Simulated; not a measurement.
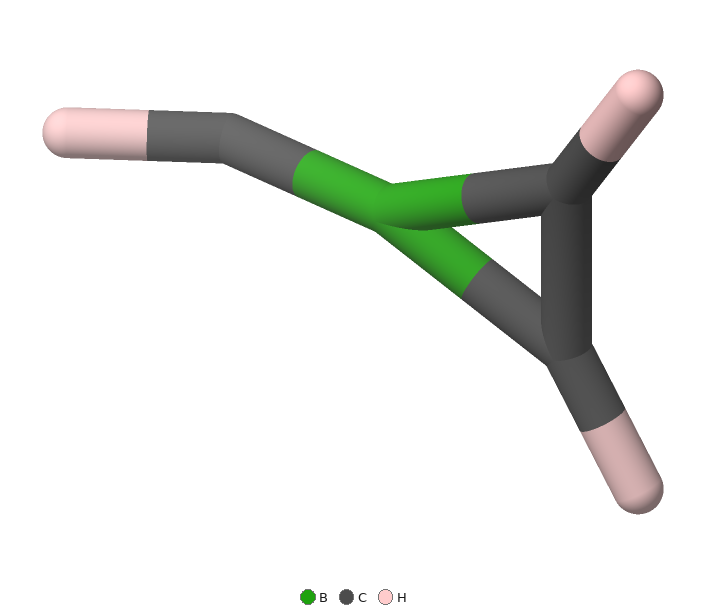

Computed geometry: PBE0-D4/def2-TZVP optimisation. No frequency run is at hand to confirm it as a minimum. Properties computed with RKS PBE0-D4/def2-TZVP.

Computed properties:

The species is C₃H₃B.
- dipole moment: 2.17 D
- dispersion correction: −8.8 kJ/mol

Run time: the PBE0-D4/def2-TZVP run behind this (7 atoms in its input) took 48 s of wall time on 2 threads of Intel Xeon Platinum 8259CL. The host was shared, so the time is rough. The program was a development build.
